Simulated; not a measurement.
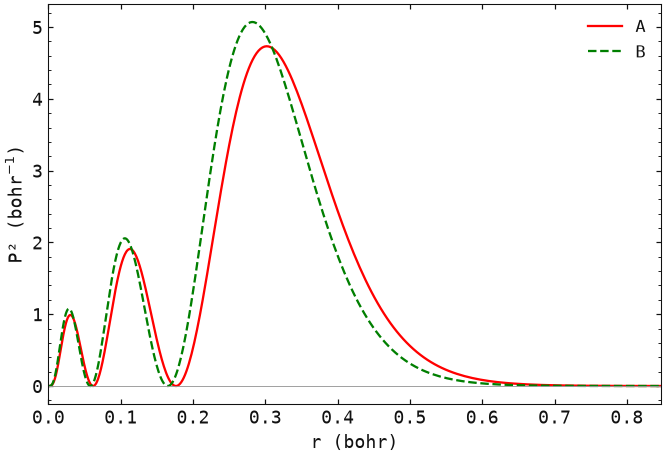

Two nuclei with the same 33 electrons, [Ar] 3d10 4s2 4p3 (4p1/2: 2, 4p3/2: 1), were computed: Cf⁶⁵⁺; Np⁶⁰⁺. Computed with the in-house radial solver: Dirac Kohn-Sham, BLYP, spin-unpolarised, spherical densities, finite nucleus.

The plot shows P² of the 4p3/2 orbital in both runs (large components where relativistic).

Question: Which curve belongs to which run?

Answer: A is Np⁶⁰⁺ (⟨r⟩ = 0.302 bohr, eigenvalue −3914 eV); B is Cf⁶⁵⁺ (⟨r⟩ = 0.282 bohr, eigenvalue −4540 eV). The larger nuclear charge pulls the orbital in.

Cost: two timed runs behind this took 0.09 s of wall time each, on one thread (processor not recorded).
